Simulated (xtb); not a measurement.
Run report: C$_{3}$H$_{8}$Ge, geometry relaxation (part 3 of 3)

Continued. System: C$_{3}$H$_{8}$Ge (GeH2Me(vinyl)), SMILES [H][Ge]([H])([CH3])[CH]=C. Method: GFN1-xTB (xtb 6.7.1). 

Geometry of the input (Å):
```
Ge 0.8589  0.3690  0.3086
H  0.7397  0.3066  1.7919
H  2.2728  0.2409  -0.0199
C  0.0291  1.9605  -0.4117
H  0.4900  2.7775  -0.0820
H  -1.0253  2.1077  -0.0928
H  0.0093  1.9675  -1.4931
C  -0.1396  -1.2893  -0.4749
C  -0.8247  -2.1100  0.3397
H  -0.0941  -1.4545  -1.3045
H  -1.0459  -2.0513  1.3830
H  -1.3757  -2.9778  -0.0278
```

What the program printed, continued:
```
         :::::::::::::::::::::::::::::::::::::::::::::::::::::
         ::                     SUMMARY                     ::
         :::::::::::::::::::::::::::::::::::::::::::::::::::::
         :: total energy             -12.273030863803 Eh    ::
         :: gradient norm              0.000793048634 Eh/a0 ::
         :: HOMO-LUMO gap              4.854970017567 eV    ::
         ::.................................................::
         :: SCC energy               -12.448065929563 Eh    ::
         :: -> electrostatic           0.015049546462 Eh    ::
         :: repulsion energy           0.178690384660 Eh    ::
         :: dispersion energy         -0.003655318899 Eh    ::
         :: halogen bond corr.         0.000000000000 Eh    ::
         :: add. restraining           0.000000000000 Eh    ::
         :: total charge              -0.000000000000 e     ::
         :::::::::::::::::::::::::::::::::::::::::::::::::::::

           -------------------------------------------------
          |                Property Printout                |
           -------------------------------------------------

    * Orbital Energies and Occupations

         #    Occupation            Energy/Eh            Energy/eV
      -------------------------------------------------------------
         1        2.0000           -0.6576712             -17.8961
         2        2.0000           -0.6424578             -17.4822
         3        2.0000           -0.6161937             -16.7675
         4        2.0000           -0.5910056             -16.0821
         5        2.0000           -0.5507466             -14.9866
         6        2.0000           -0.5266724             -14.3315
         7        2.0000           -0.5260490             -14.3145
         8        2.0000           -0.5110060             -13.9052
         9        2.0000           -0.4736655             -12.8891
        10        2.0000           -0.4664356             -12.6924
        11        2.0000           -0.4511086             -12.2753
        12        2.0000           -0.4438175             -12.0769 (HOMO)
        13                         -0.2654006              -7.2219 (LUMO)
        14                         -0.2043804              -5.5615
        15                         -0.1957563              -5.3268
        16                         -0.1753951              -4.7727
        17                         -0.1514911              -4.1223
        18                         -0.1449251              -3.9436
        19                         -0.1258091              -3.4234
        20                         -0.1107482              -3.0136
        21                         -0.0820678              -2.2332
        22                         -0.0700503              -1.9062
        23                         -0.0589845              -1.6051
       ...                                ...                  ...
        37                          0.5962947              16.2260
      -------------------------------------------------------------
                  HL-Gap            0.1784169 Eh            4.8550 eV
             Fermi-level           -0.3546090 Eh           -9.6494 eV

  Mulliken/CM5 charges         n(s)   n(p)   n(d)
     1ge    0.09800 -0.07573   1.399  2.132  0.370
     2h    -0.04865  0.01858   1.049  0.000  0.000
     3h    -0.04842  0.01839   1.048  0.000  0.000
     4c    -0.15287 -0.28532   1.047  3.106  0.000
     5h     0.05362  0.10550   0.946  0.000  0.000
     6h     0.05258  0.10479   0.947  0.000  0.000
     7h     0.05301  0.10518   0.947  0.000  0.000
     8c    -0.08930 -0.13464   1.119  2.971  0.000
     9c    -0.02691 -0.12702   1.058  2.969  0.000
    10h     0.04044  0.09624   0.960  0.000  0.000
    11h     0.03480  0.08810   0.965  0.000  0.000
    12h     0.03369  0.08592   0.966  0.000  0.000

Wiberg/Mayer (AO) data.
largest (>0.10) Wiberg bond orders for each atom

 ---------------------------------------------------------------------------
     #   Z sym  total        # sym  WBO       # sym  WBO       # sym  WBO
 ---------------------------------------------------------------------------
     1  32 ge   4.172 --     4 c    1.037     8 c    1.014     2 h    0.915
                             3 h    0.913     9 c    0.107
     2   1 h    0.996 --     1 ge   0.915
     3   1 h    0.997 --     1 ge   0.913
     4   6 c    3.978 --     1 ge   1.037     5 h    0.951     6 h    0.945
                             7 h    0.943
     5   1 h    0.998 --     4 c    0.951
     6   1 h    0.999 --     4 c    0.945
     7   1 h    0.999 --     4 c    0.943
     8   6 c    3.967 --     9 c    1.915     1 ge   1.014    10 h    0.950
     9   6 c    3.995 --     8 c    1.915    12 h    0.974    11 h    0.971
                             1 ge   0.107
    10   1 h    1.003 --     8 c    0.950
    11   1 h    1.006 --     9 c    0.971
    12   1 h    1.007 --     9 c    0.974
 ---------------------------------------------------------------------------

Topologies differ in total number of bonds
Writing topology from bond orders to xtbtopo.mol

 dipole moment from electron density (au)
     X       Y       Z
  -0.3696   0.0692  -0.2674  total (Debye):    1.173

           -------------------------------------------------
          |                Geometry Summary                 |
           -------------------------------------------------

      molecular mass/u    :      116.7232839
   center of mass at/Å    :        0.3895788       0.0552542       0.1718279
  moments of inertia/u·Å² :        0.4932763E+02   0.1828801E+03   0.2089554E+03
rotational constants/cm⁻¹ :        0.3417483E+00   0.9217858E-01   0.8067575E-01

 * 10 selected distances

     #   Z          #   Z                                           value/Å
     1  32 ge       2   1 h                                       1.4917994
     1  32 ge       3   1 h                                       1.4933952
     1  32 ge       4   6 c                                       1.9559122 (max)
     4   6 c        5   1 h                                       1.0925655
     4   6 c        6   1 h                                       1.0939558
     4   6 c        7   1 h                                       1.0945952
     8   6 c        9   6 c                                       1.3323043
     8   6 c       10   1 h                                       1.0918624
     9   6 c       11   1 h                                       1.0852286
     9   6 c       12   1 h                                       1.0850914 (min)

 * 4 distinct bonds (by element types)

   Z      Z             #   av. dist./Å        max./Å        min./Å
   1 H    6 C           6     1.0905498     1.0945952     1.0850914
   6 C    6 C           1     1.3323043     1.3323043     1.3323043
   1 H   32 Ge          2     1.4925973     1.4933952     1.4917994
   6 C   32 Ge          1     1.9559122     1.9559122     1.9559122

optimized geometry written to: xtbopt.coord

           -------------------------------------------------
          | TOTAL ENERGY              -12.273030863803 Eh   |
          | GRADIENT NORM               0.000793048634 Eh/α |
          | HOMO-LUMO GAP               4.854970017567 eV   |
           -------------------------------------------------

------------------------------------------------------------------------
------------------------------------------------------------------------
 total:
 *  cpu-time:     0 d,  0 h,  0 min,  0.136 sec
 * ratio c/w:     1.000 speedup
 SCF:
 *  cpu-time:     0 d,  0 h,  0 min,  0.011 sec
 * ratio c/w:     1.000 speedup
 ANC optimizer:
 *  cpu-time:     0 d,  0 h,  0 min,  0.116 sec
 * ratio c/w:     1.000 speedup
```

Standard error:
```
normal termination of xtb
```

Trajectory as extended XYZ (Å, eV, eV/Å), 12 frames, from step=0 to step=11:
```
12
Properties=species:S:1:pos:R:3 step=0 energy=-331.86286
Ge    0.8589    0.3690    0.3086
H     0.7397    0.3066    1.7919
H     2.2728    0.2409   -0.0199
C     0.0291    1.9605   -0.4117
H     0.4900    2.7775   -0.0820
H    -1.0253    2.1077   -0.0928
H     0.0093    1.9675   -1.4931
C    -0.1396   -1.2893   -0.4749
C    -0.8247   -2.1100    0.3397
H    -0.0941   -1.4545   -1.3045
H    -1.0459   -2.0513    1.3830
H    -1.3757   -2.9778   -0.0278
12
Properties=species:S:1:pos:R:3 step=1 energy=-333.83782
Ge    0.8292    0.3354    0.3061
H     0.7390    0.3071    1.7940
H     2.2733    0.2449   -0.0235
C     0.0155    1.9520   -0.4138
H     0.5183    2.8179   -0.0711
H    -1.0285    2.0902   -0.0927
H     0.0088    1.9615   -1.5018
C    -0.1362   -1.2721   -0.3904
C    -0.8424   -2.1079    0.3606
H    -0.0748   -1.4623   -1.4183
H    -1.0383   -2.0449    1.4133
H    -1.3694   -2.9749   -0.0460
12
Properties=species:S:1:pos:R:3 step=2 energy=-333.94262
Ge    0.7790    0.3027    0.3232
H     0.7297    0.3179    1.8170
H     2.2240    0.2341   -0.0466
C     0.0157    1.9458   -0.4116
H     0.5427    2.8314   -0.0794
H    -1.0260    2.0595   -0.0894
H     0.0157    1.9389   -1.5044
C    -0.1171   -1.2640   -0.3773
C    -0.8506   -2.0966    0.3559
H    -0.0573   -1.4428   -1.4287
H    -0.9864   -2.0289    1.4312
H    -1.3752   -2.9512   -0.0733
12
Properties=species:S:1:pos:R:3 step=3 energy=-333.96145
Ge    0.7979    0.3028    0.3274
H     0.7204    0.2989    1.8159
H     2.2461    0.2351   -0.0390
C     0.0087    1.9355   -0.4095
H     0.5441    2.8349   -0.0892
H    -1.0342    2.0405   -0.0949
H     0.0176    1.9165   -1.5041
C    -0.1396   -1.2393   -0.3666
C    -0.8561   -2.0975    0.3577
H    -0.0713   -1.4153   -1.4330
H    -0.9775   -2.0122    1.4358
H    -1.3617   -2.9532   -0.0841
12
Properties=species:S:1:pos:R:3 step=4 energy=-333.96458
Ge    0.7942    0.3085    0.3370
H     0.7304    0.3030    1.8267
H     2.2393    0.2246   -0.0323
C     0.0055    1.9370   -0.4086
H     0.5411    2.8414   -0.0968
H    -1.0374    2.0403   -0.0968
H     0.0175    1.9099   -1.5033
C    -0.1318   -1.2474   -0.3669
C    -0.8496   -2.1059    0.3565
H    -0.0748   -1.4151   -1.4424
H    -0.9633   -2.0071    1.4330
H    -1.3767   -2.9423   -0.0896
12
Properties=species:S:1:pos:R:3 step=5 energy=-333.96538
Ge    0.7950    0.3064    0.3369
H     0.7311    0.3043    1.8273
H     2.2409    0.2272   -0.0280
C     0.0073    1.9348   -0.4086
H     0.5393    2.8389   -0.0974
H    -1.0359    2.0385   -0.0974
H     0.0195    1.9079   -1.5028
C    -0.1375   -1.2439   -0.3690
C    -0.8533   -2.1025    0.3557
H    -0.0800   -1.4118   -1.4451
H    -0.9609   -2.0068    1.4319
H    -1.3710   -2.9463   -0.0869
12
Properties=species:S:1:pos:R:3 step=6 energy=-333.96562
Ge    0.7955    0.3064    0.3361
H     0.7263    0.3006    1.8260
H     2.2419    0.2273   -0.0257
C     0.0087    1.9345   -0.4091
H     0.5374    2.8387   -0.0990
H    -1.0351    2.0381   -0.0985
H     0.0212    1.9063   -1.5028
C    -0.1379   -1.2424   -0.3682
C    -0.8524   -2.1019    0.3567
H    -0.0836   -1.4067   -1.4459
H    -0.9557   -2.0091    1.4324
H    -1.3719   -2.9451   -0.0857
12
Properties=species:S:1:pos:R:3 step=7 energy=-333.96575
Ge    0.7951    0.3062    0.3388
H     0.7223    0.3003    1.8287
H     2.2419    0.2262   -0.0207
C     0.0101    1.9334   -0.4098
H     0.5367    2.8387   -0.1024
H    -1.0343    2.0374   -0.1006
H     0.0231    1.9019   -1.5035
C    -0.1400   -1.2400   -0.3695
C    -0.8498   -2.1023    0.3567
H    -0.0913   -1.3989   -1.4494
H    -0.9456   -2.0128    1.4333
H    -1.3737   -2.9433   -0.0852
12
Properties=species:S:1:pos:R:3 step=8 energy=-333.96588
Ge    0.7939    0.3068    0.3405
H     0.7176    0.2997    1.8302
H     2.2420    0.2249   -0.0142
C     0.0114    1.9339   -0.4112
H     0.5383    2.8399   -0.1063
H    -1.0332    2.0386   -0.1029
H     0.0247    1.8986   -1.5051
C    -0.1424   -1.2381   -0.3700
C    -0.8472   -2.1041    0.3568
H    -0.1003   -1.3904   -1.4512
H    -0.9353   -2.0201    1.4349
H    -1.3750   -2.9428   -0.0852
12
Properties=species:S:1:pos:R:3 step=9 energy=-333.96605
Ge    0.7905    0.3074    0.3447
H     0.7076    0.3015    1.8342
H     2.2404    0.2218   -0.0030
C     0.0142    1.9343   -0.4146
H     0.5442    2.8409   -0.1139
H    -1.0302    2.0433   -0.1077
H     0.0283    1.8933   -1.5084
C    -0.1490   -1.2335   -0.3703
C    -0.8412   -2.1090    0.3572
H    -0.1204   -1.3720   -1.4533
H    -0.9165   -2.0365    1.4372
H    -1.3734   -2.9448   -0.0856
12
Properties=species:S:1:pos:R:3 step=10 energy=-333.96618
Ge    0.7863    0.3087    0.3471
H     0.6993    0.3048    1.8363
H     2.2372    0.2190    0.0051
C     0.0169    1.9363   -0.4175
H     0.5506    2.8418   -0.1193
H    -1.0274    2.0507   -0.1123
H     0.0324    1.8917   -1.5111
C    -0.1549   -1.2310   -0.3688
C    -0.8377   -2.1148    0.3577
H    -0.1371   -1.3586   -1.4530
H    -0.9010   -2.0526    1.4393
H    -1.3703   -2.9491   -0.0870
12
Properties=species:S:1:pos:R:3 step=11 energy=-333.96618
Ge    0.7863    0.3087    0.3471
H     0.6993    0.3048    1.8363
H     2.2372    0.2190    0.0051
C     0.0169    1.9363   -0.4175
H     0.5506    2.8418   -0.1193
H    -1.0274    2.0507   -0.1123
H     0.0324    1.8917   -1.5111
C    -0.1549   -1.2310   -0.3688
C    -0.8377   -2.1148    0.3577
H    -0.1371   -1.3586   -1.4530
H    -0.9010   -2.0526    1.4393
H    -1.3703   -2.9491   -0.0870
```

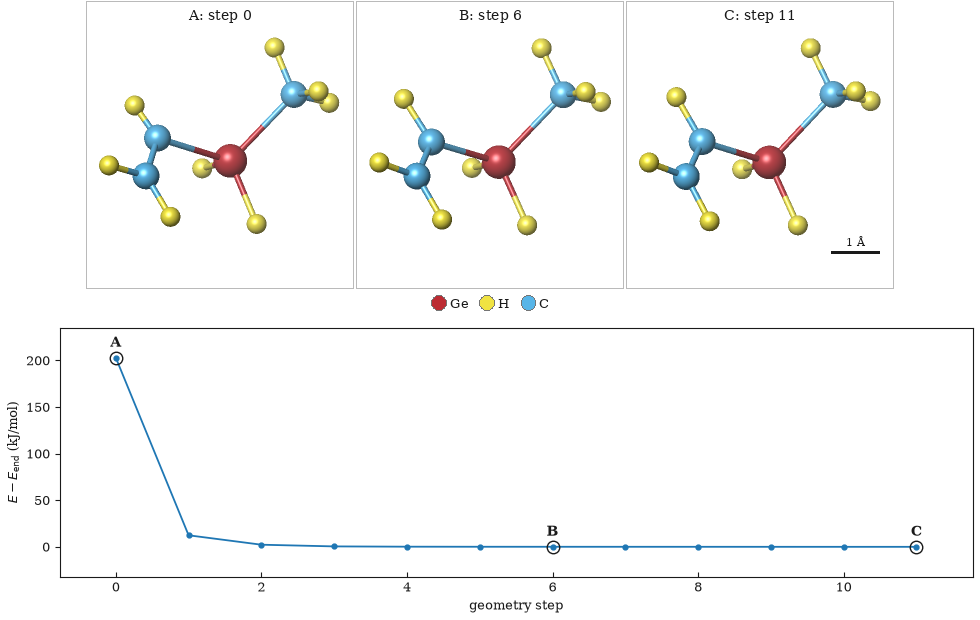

**Figure 1.** Frames of the relaxation (ball-and-stick view, seen at a tilt) above the curves, on which the letters mark them (steps are counted from 0).

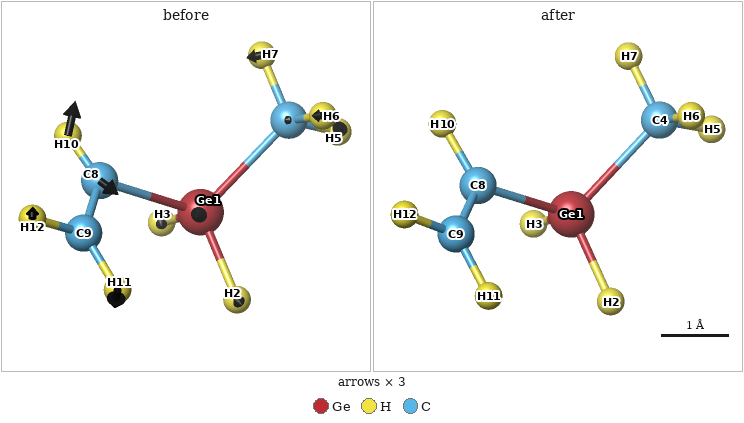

**Figure 2.** Before (left) and after (right) the relaxation, at one scale (ball-and-stick view, seen at a tilt). The black arrows give the displacements, magnified 3 times. The atom that moves furthest after the best rigid fit is H10 (0.18 Å). By element the largest moves are H 0.18 Å, C 0.12 Å, Ge 0.10 Å. Among the contacts that change: C8–H10 0.847 → 1.092 Å, Ge1–C8 2.088 → 1.941 Å, C4–H5 0.994 → 1.093 Å, Ge1–H3 1.457 → 1.493 Å. Among the angles that change: H11–C9–H12 105.5° → 115.1°, C8–C9–H11 131.6° → 122.4°, Ge1–C8–C9 120.1° → 125.0°. After 11 geometry steps the energy has fallen by 202.9 kJ/mol. (Atoms are counted from 1 in the order of the input.)

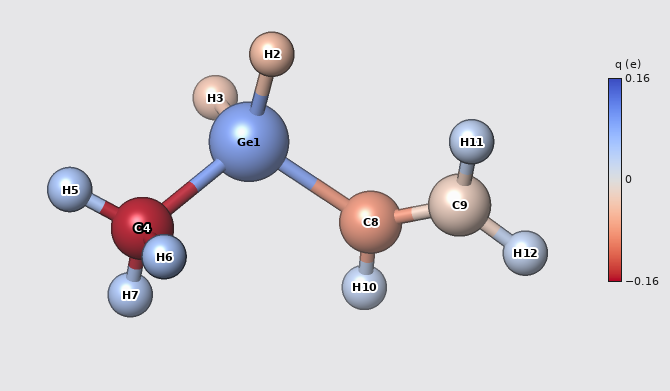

**Figure 3.** Mulliken charges, as the colour of each atom (ball-and-stick view, seen on its broad side; atoms are numbered from 1 in the order of the input). By element: Ge +0.10, H −0.05 to +0.05 and C −0.15 to −0.03 e.

Key numbers:

```json
{"quantity": "outcome", "value": "converged"}
{"quantity": "electrons treated", "value": "24"}
{"quantity": "total energy", "value": "−12.273031 hartree"}
{"quantity": "dispersion energy", "value": "−0.003655 hartree"}
{"quantity": "basis functions", "value": "38"}
{"quantity": "HOMO", "value": "−12.08 eV"}
{"quantity": "LUMO", "value": "−7.22 eV"}
{"quantity": "dipole moment", "value": "1.17 D"}
{"quantity": "peak memory", "value": "0.072 GiB"}
```

Notes:

Settings noted for this run: method = gfn1-xtb; task = optimise; x = {"opt_engine": "lbfgs"}; opt_level = normal; partner = base.
